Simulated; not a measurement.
**BeGa$_{2}$C$_{2}$: geometry relaxation (part 1 of 2)**

The run: geometry relaxation of BeGa$_{2}$C$_{2}$ (10 atoms in the cell). Method and program: DFT PBE, scalar-relativistic, plane waves, PAW, no spin polarisation.

The structure was made by a generator, so it may or may not be a known phase. Figures and captions count atoms from 1; the log counts them from 0 in places.

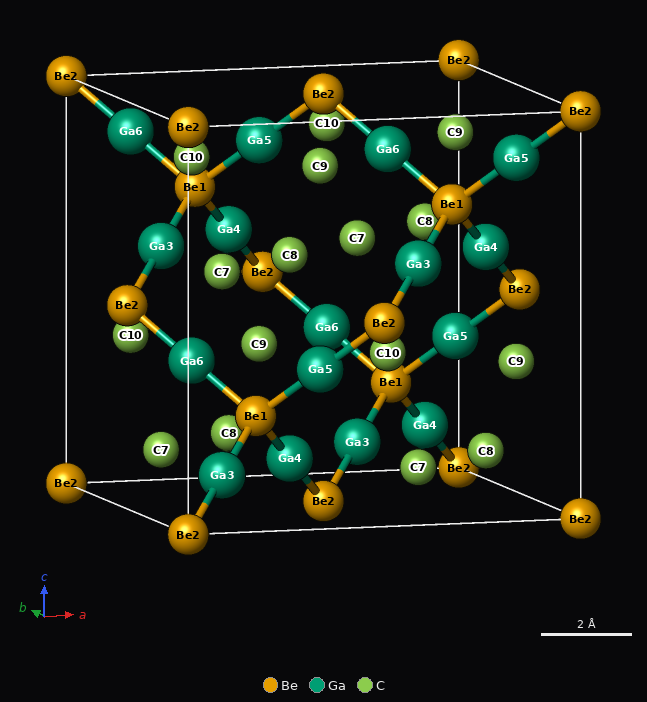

Fig. 1: The starting structure (ball-and-stick view of the cell 4 times as large as that of the calculation, set on its symmetry axes, seen slightly off an axis; atoms are numbered from 1 in the order of the input).

**Input file**
```yaml
crystal:
  lattice:
    - [0.0, 4.5789116271, 4.5789116271]
    - [4.5789116271, 0.0, 4.5789116271]
    - [4.5789116271, 4.5789116271, 0.0]
  atoms:
    - { symbol: Be, position: [0.25, 0.25, 0.25] }
    - { symbol: Be, position: [0.0, 0.0, 0.0] }
    - { symbol: Ga, position: [0.125, 0.125, 0.125] }
    - { symbol: Ga, position: [0.125, 0.125, 0.625] }
    - { symbol: Ga, position: [0.125, 0.625, 0.125] }
    - { symbol: Ga, position: [0.625, 0.125, 0.125] }
    - { symbol: C, position: [0.625, 0.625, 0.625] }
    - { symbol: C, position: [0.625, 0.625, 0.125] }
    - { symbol: C, position: [0.625, 0.125, 0.625] }
    - { symbol: C, position: [0.125, 0.625, 0.625] }
basis:
  ecutwfc: 420
kpoints:
  mp_grid: { grid: [8, 8, 8] }
hamiltonian:
  xc: pbe
scf:
  occupations: { method: gaussian, width: 0.1 }
output:
  forces: true
  stress: true
  eigenvalues: true
  write_density: true
  write_potential: true
  elf: true
  volumetric_format: npy
relax:
  adjacent_minimum: "off"
  f_tol: 0.01
  max_steps: 80
  cell: { stress_tol: 0.05 }
```

Run on 1 thread of Arm Neoverse N1, 60 GiB of memory available, shared host.

Launched with:
```bash
dft run input.yaml --threads 1 --pin off --max-ram 2560MiB --backend cpu --events-out ev --progress --plain --runs-dir out
```

**What the program printed**
```
Engine: dft, aarch64-unknown-linux-gnu
Pseudopotentials: kind: paw
Pseudopotential: Be, paw, valence charge 2, recommended cutoff 420 eV (normal), Be.paw
Pseudopotential: Ga, paw, valence charge 13, recommended cutoff 420 eV (normal), Ga.paw
Pseudopotential: C, paw, valence charge 4, recommended cutoff 420 eV (normal), C.paw
Functional definition: PBE
  parameter kappa = 0.804
  parameter beta = 0.06672455060314922
  exchange = pbe_x(kappa = kappa, mu = beta*pi^2/3)
  correlation = pbe_c(beta = beta)
Crystal: 10 atoms, lattice volume = 192.007 Å³
Basis set: ecut = 420 eV, 3719 PW (Γ), exchange–correlation on 90×90×90 points (8 copies of the dense FFT grid, shifted against one another)
Bands: 46, of which v1, the nominal top of the filled ones, is band 36 counted from 1 (35 counted from 0)
Symmetry: 48 space group operations
Space group: Fd-3m (ITA 227), of the structure as read, at distance tolerance 5.8e-5 Å
k-points: 29 of 512
Non-local potential: Be, projectors of the file, l = 0: 2, l = 1: 2, l = 2: 1
Non-local potential: Ga, projectors of the file, l = 0: 2, l = 1: 2, l = 2: 3, l = 3: 1
Non-local potential: C, projectors of the file, l = 0: 2, l = 1: 2, l = 2: 1
PAW form: soft (Blöchl's): semilocal exchange-correlation on the pseudo side does not see the compensation charge
PAW one-centre angular grid: Be, 110 points (default); XC on 64 Gauss nodes
PAW one-centre angular grid: Ga, 590 points (default); XC on 64 Gauss nodes
PAW one-centre angular grid: C, 110 points (default); XC on 64 Gauss nodes
Initial density: superposition of atomic densities (neutral atoms: chi_scale 0, normalization atom), corrected by the library's trained network
Initial wavefunctions: pseudopotential atomic-orbital guess
Functional: x = pbe(κ = 0.804, μ = 0.2195149727645171), c = pbe(β = 0.06672455060314922)
SCF iter   1: F=—  HF=-16290.128145 eV  |F-HF|=—  |Δ(HF+E_count)|=         —  Δρ=6.61e-3  dr2=1.72e-1  ethr=1.77e-3  ⟨swp⟩=5.8  Hψ=5214  notcnv=0
preconditioner: auto → Kerker (q_TF=auto, 2.317 Å⁻¹)  [metal: Δε(μ)=0.035 eV  Ē_g=11.249 eV  σ=0.100 eV  W_gap=0.19  n_scr=50 (ndim 8)  ℏωp=22.7 eV  f_vac=0.000  D(μ)=8.16/eV (n_scr^D=64)]
SCF iter   2: F=—  HF=-16290.113630 eV  |F-HF|=—  |Δ(HF+E_count)|=   1.45e-2  Δρ=3.57e-3  dr2=4.97e-2  ethr=2.38e-4  ⟨swp⟩=1.0  Hψ=1566  notcnv=0
SCF iter   3: F=—  HF=-16290.106856 eV  |F-HF|=—  |Δ(HF+E_count)|=   6.77e-3  Δρ=8.06e-4  dr2=2.12e-3  ethr=6.90e-5  ⟨swp⟩=2.0  Hψ=1440  notcnv=0
SCF iter   4: F=—  HF=-16290.107026 eV  |F-HF|=—  |Δ(HF+E_count)|=   1.70e-4  Δρ=5.46e-4  dr2=4.55e-4  ethr=2.95e-6  ⟨swp⟩=2.0  Hψ=2314  notcnv=0
SCF iter   5: F=—  HF=-16290.106659 eV  |F-HF|=—  |Δ(HF+E_count)|=   3.67e-4  Δρ=2.10e-4  dr2=1.13e-4  ethr=6.32e-7  ⟨swp⟩=2.0  Hψ=2106  notcnv=0
SCF iter   6: F=—  HF=-16290.106692 eV  |F-HF|=—  |Δ(HF+E_count)|=   3.33e-5  Δρ=6.45e-5  dr2=1.52e-5  ethr=1.57e-7  ⟨swp⟩=2.9  Hψ=2323  notcnv=0
SCF iter   7: F=—  HF=-16290.106785 eV  |F-HF|=—  |Δ(HF+E_count)|=   9.31e-5  Δρ=1.50e-5  dr2=8.20e-7  ethr=2.10e-8  ⟨swp⟩=2.0  Hψ=1424  notcnv=0
SCF iter   8: F=-16290.106786 eV  HF=-16290.106786 eV  |F-HF|=1.38e-8  |Δ(HF+E_count)|=   4.42e-7  Δρ=3.49e-6  dr2=3.28e-8  ethr=1.39e-10  ⟨swp⟩=10.4  Hψ=8669  notcnv=0
SCF 1 converged in 8 iterations: F = -16290.106786 eV  dr2 = 3.28e-8
  greatest PAW one-centre occupation: 0.995 electrons in one spin orbital (limit 2), on the Ga atom at site 3 (counted from 0), in its partial waves of l = 2
relax step   1: F+E_penalty+E_count = -16290.10678565 eV  Δ(F+E_penalty+E_count) = +0.000e0 eV  max|allowed force component| = 1.712e-17 eV/Å  Δτ_max = 0.0000 Å  P = +0.141 GPa  Ω = 192.007 Å³  (8 SCF iters, dr2 threshold 1.00e-7 eV, accepted)
Crystal: 10 atoms, lattice volume = 192.336 Å³
Initial density: handed on by an earlier stage of this run
Initial wavefunctions: those handed on with the density
iter 1 solved again at ethr=1.06e-6 eV; its pass at ethr=3.10e-3 eV (dr2=7.63e-4 eV) is discarded
SCF iter   1: F=—  HF=-16290.106790 eV  |F-HF|=—  |Δ(HF+E_count)|=         —  Δρ=3.22e-4  dr2=7.54e-4  ethr=1.06e-6  ⟨swp⟩=1.0  Hψ=4455  notcnv=0
preconditioner: auto → Kerker (q_TF=auto, 2.316 Å⁻¹)  [metal: Δε(μ)=0.024 eV  Ē_g=11.169 eV  σ=0.100 eV  W_gap=0.14  n_scr=50 (ndim 8)  ℏωp=22.7 eV  f_vac=0.000  D(μ)=8.35/eV (n_scr^D=64)]
SCF iter   2: F=—  HF=-16290.106712 eV  |F-HF|=—  |Δ(HF+E_count)|=   7.84e-5  Δρ=9.99e-5  dr2=8.95e-5  ethr=1.05e-6  ⟨swp⟩=1.0  Hψ=1334  notcnv=0
SCF iter   3: F=—  HF=-16290.106755 eV  |F-HF|=—  |Δ(HF+E_count)|=   4.38e-5  Δρ=2.44e-5  dr2=2.03e-6  ethr=1.24e-7  ⟨swp⟩=1.3  Hψ=1342  notcnv=0
SCF iter   4: F=—  HF=-16290.106796 eV  |F-HF|=—  |Δ(HF+E_count)|=   4.04e-5  Δρ=1.36e-5  dr2=2.64e-7  ethr=2.82e-9  ⟨swp⟩=2.0  Hψ=2381  notcnv=0
SCF iter   5: F=—  HF=-16290.106796 eV  |F-HF|=—  |Δ(HF+E_count)|=   2.71e-7  Δρ=5.43e-6  dr2=6.78e-8  ethr=3.66e-10  ⟨swp⟩=2.0  Hψ=2146  notcnv=0
SCF iter   6: F=-16290.106796 eV  HF=-16290.106796 eV  |F-HF|=1.13e-9  |Δ(HF+E_count)|=   1.83e-8  Δρ=1.05e-6  dr2=3.24e-9  ethr=6.89e-11  ⟨swp⟩=7.0  Hψ=7032  notcnv=0
SCF 2 converged in 6 iterations: F = -16290.106796 eV  dr2 = 3.24e-9
relax step   2: F+E_penalty+E_count = -16290.10679552 eV  Δ(F+E_penalty+E_count) = -9.869e-6 eV  max|allowed force component| = 2.914e-17 eV/Å  Δτ_max = 0.0000 Å  P = +0.078 GPa  Ω = 192.336 Å³  energy of the carried Pulay correction = -2.154e-4 eV  (6 SCF iters, dr2 threshold 4.96e-8 eV, accepted)
Crystal: 10 atoms, lattice volume = 192.749 Å³
iter 1 solved again at ethr=1.66e-6 eV; its pass at ethr=3.10e-3 eV (dr2=1.19e-3 eV) is discarded
SCF iter   1: F=—  HF=-16290.106675 eV  |F-HF|=—  |Δ(HF+E_count)|=         —  Δρ=4.01e-4  dr2=1.18e-3  ethr=1.66e-6  ⟨swp⟩=1.0  Hψ=4456  notcnv=0
preconditioner: auto → Kerker (q_TF=auto, 2.315 Å⁻¹)  [metal: Δε(μ)=0.023 eV  Ē_g=11.165 eV  σ=0.100 eV  W_gap=0.13  n_scr=50 (ndim 8)  ℏωp=22.7 eV  f_vac=0.000  D(μ)=8.38/eV (n_scr^D=64)]
SCF iter   2: F=—  HF=-16290.106556 eV  |F-HF|=—  |Δ(HF+E_count)|=   1.19e-4  Δρ=1.24e-4  dr2=1.41e-4  ethr=1.64e-6  ⟨swp⟩=1.0  Hψ=1334  notcnv=0
SCF iter   3: F=—  HF=-16290.106532 eV  |F-HF|=—  |Δ(HF+E_count)|=   2.41e-5  Δρ=3.10e-5  dr2=3.43e-6  ethr=1.95e-7  ⟨swp⟩=1.3  Hψ=1342  notcnv=0
SCF iter   4: F=—  HF=-16290.106628 eV  |F-HF|=—  |Δ(HF+E_count)|=   9.57e-5  Δρ=1.80e-5  dr2=4.90e-7  ethr=4.76e-9  ⟨swp⟩=2.0  Hψ=2381  notcnv=0
SCF iter   5: F=—  HF=-16290.106628 eV  |F-HF|=—  |Δ(HF+E_count)|=   4.76e-7  Δρ=7.26e-6  dr2=1.20e-7  ethr=6.81e-10  ⟨swp⟩=2.0  Hψ=2146  notcnv=0
SCF iter   6: F=-16290.106628 eV  HF=-16290.106628 eV  |F-HF|=1.38e-9  |Δ(HF+E_count)|=   3.64e-8  Δρ=1.43e-6  dr2=5.65e-9  ethr=2.12e-11  ⟨swp⟩=5.9  Hψ=7436  notcnv=0
SCF 3 converged in 6 iterations: F = -16290.106628 eV  dr2 = 5.65e-9
  greatest PAW one-centre occupation: 0.995 electrons in one spin orbital (limit 2), on the Ga atom at site 2 (counted from 0), in its partial waves of l = 2
relax step   3: F+E_penalty+E_count = -16290.10662754 eV  Δ(F+E_penalty+E_count) = +1.680e-4 eV  max|allowed force component| = 2.359e-17 eV/Å  Δτ_max = 0.0000 Å  P = +0.000 GPa  Ω = 192.749 Å³  energy of the carried Pulay correction = -4.842e-4 eV  (6 SCF iters, dr2 threshold 1.53e-8 eV, accepted)
Initial wavefunctions: pseudopotential atomic-orbital guess (no wavefunctions were taken with the density)
iter 1 solved again at ethr=2.48e-7 eV; its pass at ethr=3.10e-3 eV (dr2=1.79e-4 eV) is discarded
SCF iter   1: F=—  HF=-16290.106230 eV  |F-HF|=—  |Δ(HF+E_count)|=         —  Δρ=1.66e-4  dr2=1.14e-6  ethr=2.48e-7  ⟨swp⟩=2.9  Hψ=8069  notcnv=0
preconditioner: auto → Kerker (q_TF=auto, 2.315 Å⁻¹)  [metal: Δε(μ)=0.027 eV  Ē_g=11.168 eV  σ=0.100 eV  W_gap=0.15  n_scr=50 (ndim 8)  ℏωp=22.7 eV  f_vac=0.000  D(μ)=8.36/eV (n_scr^D=64)]
SCF iter   2: F=—  HF=-16290.106899 eV  |F-HF|=—  |Δ(HF+E_count)|=   6.70e-4  Δρ=8.40e-5  dr2=2.92e-7  ethr=1.58e-9  ⟨swp⟩=2.0  Hψ=2233  notcnv=0
SCF iter   3: F=—  HF=-16290.107094 eV  |F-HF|=—  |Δ(HF+E_count)|=   1.95e-4  Δρ=3.77e-6  dr2=5.60e-9  ethr=4.06e-10  ⟨swp⟩=2.3  Hψ=2029  notcnv=0
SCF iter   4: F=—  HF=-16290.107095 eV  |F-HF|=—  |Δ(HF+E_count)|=   2.66e-7  Δρ=6.24e-7  dr2=8.13e-10  ethr=7.78e-12  ⟨swp⟩=2.0  Hψ=2334  notcnv=0
SCF iter   5: F=—  HF=-16290.107095 eV  |F-HF|=—  |Δ(HF+E_count)|=  9.35e-10  Δρ=2.74e-7  dr2=3.23e-10  ethr=1.13e-12  ⟨swp⟩=3.0  Hψ=2251  notcnv=0
SCF iter   6: F=-16290.107095 eV  HF=-16290.107095 eV  |F-HF|=7.28e-12  |Δ(HF+E_count)|=  1.78e-10  Δρ=1.02e-7  dr2=3.70e-11  ethr=1.00e-12  ⟨swp⟩=4.7  Hψ=5850  notcnv=0
SCF 4 converged in 6 iterations: F = -16290.107095 eV  dr2 = 3.70e-11
  greatest PAW one-centre occupation: 0.995 electrons in one spin orbital (limit 2), on the Ga atom at site 5 (counted from 0), in its partial waves of l = 2
relax step   4: F+E_penalty+E_count = -16290.10709469 eV  Δ(F+E_penalty+E_count) = -4.672e-4 eV  max|allowed force component| = 1.642e-17 eV/Å  Δτ_max = 0.0000 Å  P = +0.003 GPa  Ω = 192.749 Å³  stress off target by 3.24e-3 GPa  SCF on the basis re-selected at this cell (its energy is not comparable with the rows above)  (6 SCF iters)
```

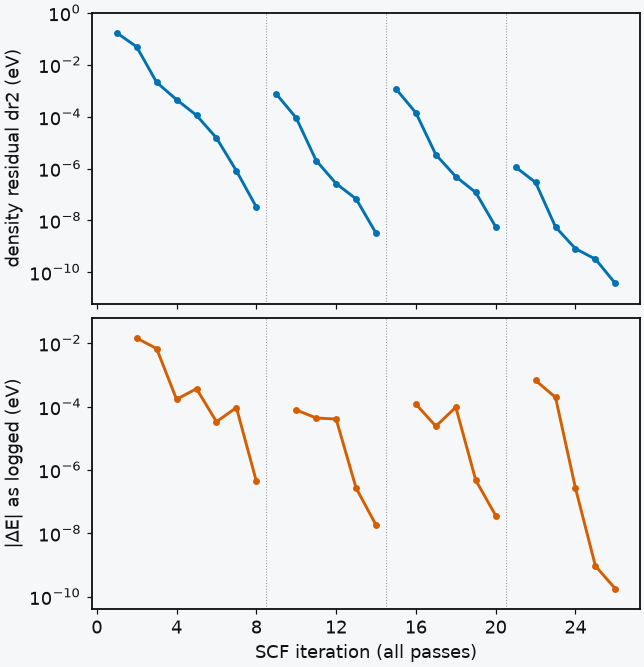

Fig. 2: Convergence of the self-consistent field: density residual dr2 and size of the energy change against the SCF iteration. The dotted lines part the SCF passes of the relaxation: geometry steps, rejected trials and re-solves on a re-selected basis. The passes take 8, 6, 6 and 6 iterations.

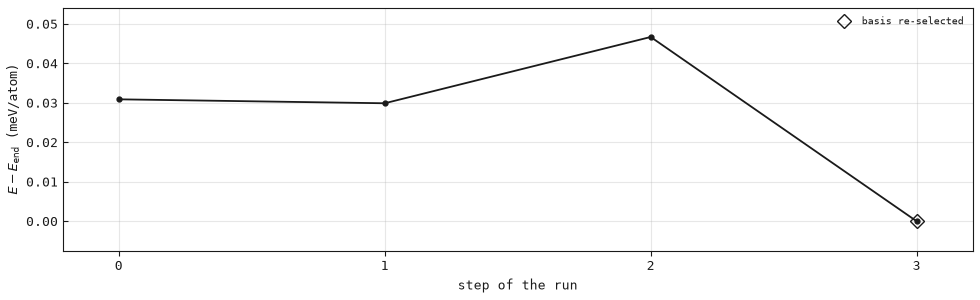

Fig. 3: Progress of the relaxation, step by step (the first geometry is step 0 here and step 1 in the log). The energy rises by next to nothing (0.0 meV per atom) in 2 geometry steps. All forces vanish by symmetry, so only the cell relaxes. The pressure goes from 0.14 to 0.00 GPa. No atom moves by more than 0.005 Å relative to the cell. Cell: a = b = c 9.158 → 9.170 Å (+0.1 %). Volume +0.4 %. The space group stays Fd-3m (No. 227). A last SCF at the same geometry on a re-selected plane-wave basis shifts the energy by next to nothing (0.0 meV per atom).

```
basis re-selected at this cell: Δ(F+E_penalty+E_count) = -4.672e-4 eV, ΔP = +0.003 GPa vs the last step (what re-selecting the basis moved, of the pressure what is left beyond the Pulay correction that the steps carried, after the strain that the cell walked since its last selection, with what the two solves' SCF thresholds leave and, on support functions, any second-order correction that the steps lacked; it is no measure of the basis error at this ecutwfc). This SCF's stress stands 3.24e-3 GPa from its target on what of the cell is left free (relax.cell.stress_tol is 5.00e-2 GPa) and its largest allowed force component is 1.64e-17 eV/Å (relax.f_tol is 1.00e-2 eV/Å): within both
SCF converged after 6 iterations
Free energy (F): -16290.107095 eV
Harris-Foulkes:  -16290.107095 eV  (|F-HF|=7.28e-12)
Internal energy: -16290.065277 eV  (E = F + TS)
E sigma→0 (E₀):  -16290.086186 eV
Entropy (-TS):   -0.041818 eV (-4.182 meV/atom)
Fermi energy:    3.569609 eV
```

The PBE cell relaxation behind this (10 atoms in its input) took 2.1 min of wall time on one thread of Arm Neoverse N1. The machine was shared, so the time is rough. The program was a development build.
